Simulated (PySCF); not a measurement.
Geometry relaxation of C₅H₁₂InN

C₅H₁₂InN (In(NCMe)Me3), computed with PBE0-D3(BJ)/def2-SVP geometry optimisation, gas phase (PySCF 2.14.0).

It belongs to a series of runs on one base structure; here: donor: NH3 to NCMe.

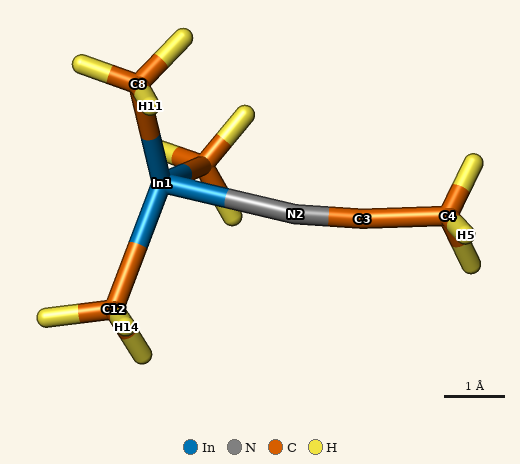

Fig. 1: The structure as given in the input (stick view, seen at a tilt; atoms are numbered from 1 in the order of the input). Sticks mark near contacts. Bond lengths as drawn: C–C 1.44 Å, C–H 1.01 to 1.16 Å, C–In 2.17 to 2.32 Å, C–N 1.13 Å and In–N 2.42 Å.

Input file:
```
{"job": {"xc": "PBE0", "basis": "def2-SVP", "d3": "d3bj", "grid": 1, "maxiter": 30, "shake": 0.03, "kind": "geom"}, "charge": 0, "multiplicity": 1}
In     0.099040     0.070210    -1.283780
N      0.061190     0.251680     1.130060
C     -0.062870    -0.037290     2.212790
C      0.000520    -0.377440     3.610350
H      0.355600     0.371480     4.198490
H      0.399770    -1.317230     3.783360
H     -1.119580    -0.490260     3.898050
C      2.306070     0.124020    -1.510380
H      2.552280     0.124590    -2.485490
H      2.656150    -0.796570    -0.996020
H      2.672230     0.972730    -0.988340
C     -1.073030     2.054340    -1.562870
H     -1.244880     2.339730    -2.668780
H     -0.635540     2.875140    -1.044990
H     -2.114550     1.927790    -1.185590
C     -1.079840    -1.749940    -1.245330
H     -2.033290    -1.644220    -0.772400
H     -0.530030    -2.538770    -0.728840
H     -1.272000    -2.166520    -2.275690
```

The first line tells a small driver script what to run in PySCF; the rest is the geometry in Å.

Run as:
```bash
OMP_NUM_THREADS=1 python <driver script> task.json out
```

Log:
```
step   0  E = -442.08902911  max force = 0.104748
step   1  E = -442.12075023  max force = 0.014198
step   2  E = -442.12230121  max force = 0.005750
step   3  E = -442.12275532  max force = 0.003087
step   4  E = -442.12286202  max force = 0.001629
step   5  E = -442.12293750  max force = 0.001359
step   6  E = -442.12298215  max force = 0.001143
step   7  E = -442.12303162  max force = 0.000700
step   8  E = -442.12307287  max force = 0.000662
step   9  E = -442.12311180  max force = 0.000639
step  10  E = -442.12314568  max force = 0.000754
step  11  E = -442.12317504  max force = 0.000749
step  12  E = -442.12319750  max force = 0.000559
step  13  E = -442.12320359  max force = 0.000485
step  14  E = -442.12321420  max force = 0.000619
step  15  E = -442.12321010  max force = 0.000296
step  16  E = -442.12320998  max force = 0.000148
step  17  E = -442.12321102  max force = 0.000207
step  18  E = -442.12321349  max force = 0.000237
optimisation converged
```

Trajectory as extended XYZ (Å, eV, eV/Å), 6 of the 19 frames kept, from step=0 to step=18:
```
19
Properties=species:S:1:pos:R:3:forces:R:3 step=0 energy=-12029.85523
In    0.0990    0.0702   -1.2838   -0.3685   1.4552  -0.3910
N     0.0612    0.2517    1.1301    0.0127   0.7687  -3.5243
C    -0.0629   -0.0373    2.2128    0.8926  -0.6879   3.3512
C     0.0005   -0.3774    3.6103   -5.3863  -0.6827  -1.7190
H     0.3556    0.3715    4.1985    1.6016   2.5299   1.8691
H     0.3998   -1.3172    3.7834    1.3877  -2.1318   0.3191
H    -1.1196   -0.4903    3.8981    1.5324   0.1304  -0.0953
C     2.3061    0.1240   -1.5104   -2.1903  -1.6380   3.8282
H     2.5523    0.1246   -2.4855    1.1812   0.0079  -3.9525
H     2.6561   -0.7966   -0.9960    0.1356   0.3098  -0.3333
H     2.6722    0.9727   -0.9883    0.5475   1.1532   0.5402
C    -1.0730    2.0543   -1.5629   -1.0902  -1.6334  -1.9186
H    -1.2449    2.3397   -2.6688    0.5652  -0.3543   1.3817
H    -0.6355    2.8751   -1.0450    0.6920   1.0165   0.5571
H    -2.1145    1.9278   -1.1856    0.4078  -0.0844   0.0909
C    -1.0798   -1.7499   -1.2453    0.7112  -0.6683  -1.4432
H    -2.0333   -1.6442   -0.7724   -0.9878   0.2917   0.5334
H    -0.5300   -2.5388   -0.7288    0.2047  -0.2407   0.2718
H    -1.2720   -2.1665   -2.2757    0.1510   0.4581   0.6345
19
Properties=species:S:1:pos:R:3:forces:R:3 step=4 energy=-12030.77587
In    0.0591    0.1260   -1.3105   -0.0298   0.0169   0.0233
N     0.0704    0.2320    1.1856   -0.0183  -0.0838  -0.0187
C    -0.0181   -0.0370    2.3041    0.0226   0.0509   0.0171
C    -0.1215   -0.3673    3.7109    0.0451   0.0007   0.0151
H     0.5562    0.2714    4.2960   -0.0245   0.0093  -0.0076
H     0.1614   -1.4179    3.8700   -0.0267  -0.0021  -0.0105
H    -1.1526   -0.2138    4.0594    0.0035  -0.0050   0.0008
C     2.2264    0.1422   -1.5362    0.0479   0.0084  -0.0025
H     2.5108    0.1742   -2.6002   -0.0205  -0.0061  -0.0033
H     2.6872   -0.7534   -1.0922   -0.0112   0.0001   0.0019
H     2.6557    1.0330   -1.0521   -0.0005  -0.0019   0.0051
C    -1.0771    1.9656   -1.5896    0.0180   0.0155  -0.0013
H    -1.1584    2.2246   -2.6571   -0.0126  -0.0106  -0.0019
H    -0.5885    2.8094   -1.0785    0.0046  -0.0007   0.0018
H    -2.0952    1.8557   -1.1861   -0.0100   0.0120  -0.0149
C    -1.0429   -1.7615   -1.3057    0.0136   0.0130  -0.0030
H    -2.0211   -1.6305   -0.8179   -0.0082  -0.0090  -0.0018
H    -0.4899   -2.5540   -0.7787    0.0078  -0.0026  -0.0029
H    -1.2248   -2.1052   -2.3365   -0.0008  -0.0050   0.0033
19
Properties=species:S:1:pos:R:3:forces:R:3 step=7 energy=-12030.78048
In    0.0275    0.1123   -1.2984    0.0219   0.0064   0.0162
N     0.0462    0.1460    1.1953    0.0095  -0.0269  -0.0180
C    -0.0129   -0.0603    2.3287   -0.0280   0.0250   0.0082
C    -0.1051   -0.3187    3.7514   -0.0360   0.0013  -0.0129
H     0.6085    0.3128    4.2981    0.0211   0.0002   0.0058
H     0.1161   -1.3759    3.9544    0.0192  -0.0029   0.0063
H    -1.1227   -0.0951    4.1030    0.0070   0.0033   0.0005
C     2.1985    0.1377   -1.5260   -0.0182  -0.0020  -0.0171
H     2.4626    0.1838   -2.5946    0.0153  -0.0007   0.0011
H     2.6605   -0.7671   -1.1029    0.0012  -0.0007   0.0050
H     2.6361    1.0204   -1.0351   -0.0024  -0.0004   0.0032
C    -1.0721    1.9734   -1.5893   -0.0092  -0.0049   0.0067
H    -1.1247    2.2201   -2.6618    0.0065   0.0042  -0.0029
H    -0.5651    2.8066   -1.0787   -0.0046   0.0058  -0.0045
H    -2.1032    1.9046   -1.2104    0.0061  -0.0091   0.0093
C    -1.0346   -1.7950   -1.3499   -0.0174   0.0008  -0.0117
H    -2.0212   -1.7109   -0.8685    0.0042  -0.0006   0.0035
H    -0.4596   -2.5831   -0.8401    0.0011   0.0010   0.0024
H    -1.1974   -2.1184   -2.3905    0.0030   0.0002  -0.0011
19
Properties=species:S:1:pos:R:3:forces:R:3 step=11 energy=-12030.78438
In    0.0151    0.0664   -1.2995    0.0048  -0.0222  -0.0385
N    -0.0106    0.0180    1.1798   -0.0249  -0.0006   0.0104
C    -0.0418   -0.0636    2.3298    0.0354   0.0052   0.0010
C    -0.0656   -0.1645    3.7749    0.0180   0.0069   0.0092
H     0.5896    0.6024    4.2128   -0.0124  -0.0016  -0.0032
H     0.2911   -1.1566    4.0866   -0.0124  -0.0016  -0.0038
H    -1.0891   -0.0167    4.1468   -0.0049  -0.0028  -0.0005
C     2.1910    0.0658   -1.4758    0.0134   0.0094   0.0280
H     2.4962    0.1505   -2.5309   -0.0109  -0.0018  -0.0045
H     2.6202   -0.8653   -1.0749   -0.0007   0.0002  -0.0038
H     2.6315    0.9158   -0.9319   -0.0005   0.0006  -0.0032
C    -1.0813    1.9404   -1.5101    0.0039   0.0057   0.0038
H    -1.1262    2.2349   -2.5709   -0.0087  -0.0004   0.0030
H    -0.5889    2.7561   -0.9587    0.0042  -0.0051   0.0034
H    -2.1141    1.8417   -1.1426   -0.0029   0.0031  -0.0027
C    -1.0531   -1.8273   -1.5052    0.0104   0.0030   0.0063
H    -2.0512   -1.7767   -1.0439   -0.0032   0.0046  -0.0019
H    -0.4895   -2.6468   -1.0330   -0.0052  -0.0036  -0.0029
H    -1.1860   -2.0812   -2.5689   -0.0034   0.0010   0.0000
19
Properties=species:S:1:pos:R:3:forces:R:3 step=14 energy=-12030.78545
In    0.0227    0.0338   -1.3097    0.0066  -0.0006   0.0038
N    -0.0147   -0.0256    1.1787    0.0127  -0.0064  -0.0121
C    -0.0340   -0.0594    2.3314   -0.0318   0.0019   0.0076
C    -0.0702   -0.0994    3.7793    0.0078   0.0115  -0.0019
H     0.9436    0.0285    4.1839    0.0063  -0.0030   0.0031
H    -0.4727   -1.0644    4.1181    0.0009  -0.0053  -0.0015
H    -0.7112    0.7091    4.1589    0.0003  -0.0022  -0.0005
C     2.1991    0.0994   -1.4590    0.0098   0.0049  -0.0038
H     2.5081    0.2084   -2.5109   -0.0006  -0.0029  -0.0017
H     2.6534   -0.8244   -1.0694   -0.0019   0.0001   0.0013
H     2.6099    0.9549   -0.9010   -0.0065  -0.0006   0.0027
C    -1.1202    1.8859   -1.4724   -0.0028  -0.0041   0.0034
H    -1.1837    2.2083   -2.5239    0.0008   0.0004  -0.0006
H    -0.6429    2.6971   -0.9015    0.0020   0.0021  -0.0012
H    -2.1470    1.7511   -1.0993    0.0005   0.0034   0.0007
C    -1.0106   -1.8717   -1.5646   -0.0101   0.0049   0.0000
H    -2.0125   -1.8402   -1.1095    0.0004  -0.0029   0.0005
H    -0.4438   -2.6983   -1.1094    0.0038   0.0005  -0.0002
H    -1.1361   -2.0997   -2.6351    0.0018  -0.0018   0.0002
19
Properties=species:S:1:pos:R:3:forces:R:3 step=18 energy=-12030.78543
In    0.0211    0.0401   -1.3087    0.0020   0.0012  -0.0031
N    -0.0147   -0.0194    1.1774    0.0035  -0.0058   0.0010
C    -0.0366   -0.0635    2.3298   -0.0122   0.0067  -0.0005
C    -0.0686   -0.1170    3.7773    0.0070  -0.0029  -0.0003
H     0.7467    0.4920    4.1931   -0.0006  -0.0003   0.0000
H     0.0518   -1.1557    4.1164   -0.0004   0.0001   0.0001
H    -1.0291    0.2710    4.1450   -0.0005   0.0001  -0.0002
C     2.1981    0.0723   -1.4641   -0.0005  -0.0013   0.0015
H     2.5066    0.1743   -2.5168    0.0003   0.0000   0.0003
H     2.6388   -0.8573   -1.0728    0.0005   0.0005   0.0009
H     2.6209    0.9229   -0.9076    0.0001   0.0008  -0.0006
C    -1.0909    1.9107   -1.4756   -0.0007  -0.0002   0.0010
H    -1.1490    2.2305   -2.5283   -0.0002   0.0000   0.0002
H    -0.5986    2.7155   -0.9083    0.0012   0.0001  -0.0009
H    -2.1197    1.7962   -1.1015    0.0005   0.0008   0.0014
C    -1.0416   -1.8505   -1.5541    0.0002  -0.0002  -0.0008
H    -2.0416   -1.8047   -1.0962    0.0001   0.0003   0.0003
H    -0.4838   -2.6822   -1.0970    0.0000   0.0002  -0.0002
H    -1.1724   -2.0819   -2.6233   -0.0003   0.0000  -0.0002
```

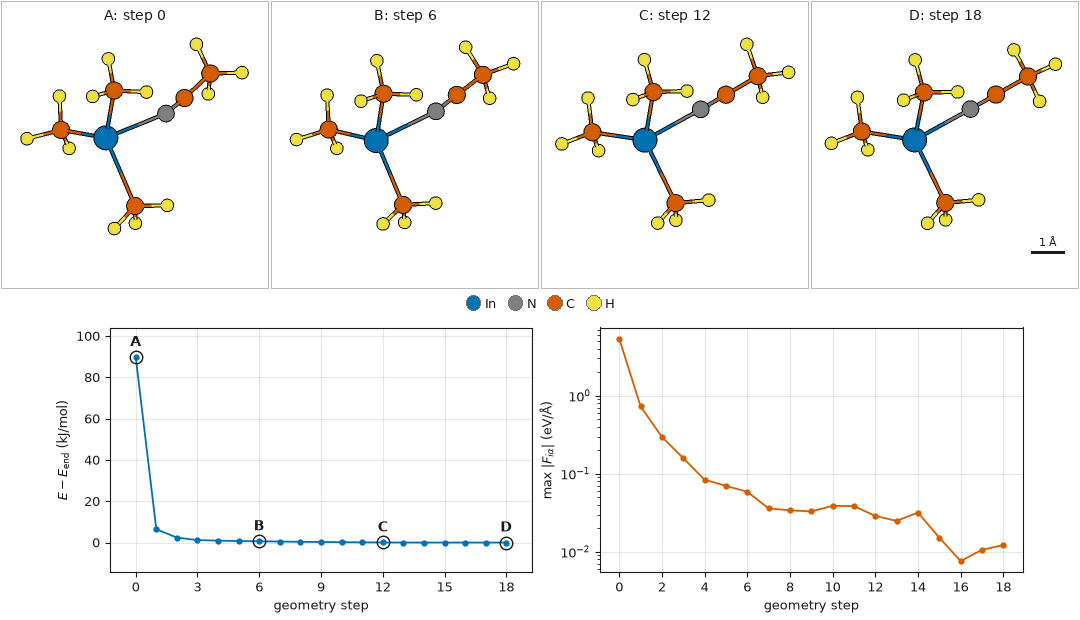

Fig. 2: Frames of the relaxation (ball-and-stick view, seen at a tilt) above the curves, on which the letters mark them (steps are counted from 0).

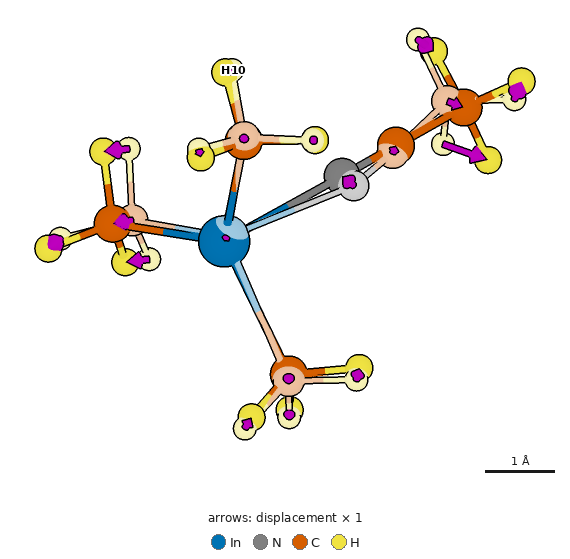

Fig. 3: Start (faint) and end (solid) with the displacements as pink arrows, at true length (ball-and-stick view, seen at a tilt). The two geometries are laid on each other by the best rigid fit. After 18 geometry steps the energy has fallen by 89.8 kJ/mol. The largest force component goes from 5.4 to 0.012 eV/Å. The largest move after the best rigid fit is that of H7, 0.74 Å. By element the largest moves are H 0.74 Å, C 0.35 Å, N 0.30 Å, In 0.09 Å. Among the contacts that change: In1–C12 2.321 → 2.183 Å, C8–H9 1.006 → 1.102 Å, C4–H5 1.016 → 1.099 Å, In1–N2 2.421 → 2.487 Å. Among the angles that change: In1–N2–C3 160.1° → 179.1°, N2–C3–C4 171.1° → 179.8°, C3–C4–H7 102.8° → 109.9°. (Atoms are counted from 1 in the order of the input.)

Results in brief:

```tsv
quantity	value
outcome	converged
total energy	−442.123213 hartree
dipole moment	6.71 D
point group	C1
hardware	1 CPU thread, shared host
wall time	4.8 min
peak memory	0.77 GiB
```

Hardware: one thread of Arm Neoverse V2. The machine was shared with other jobs.
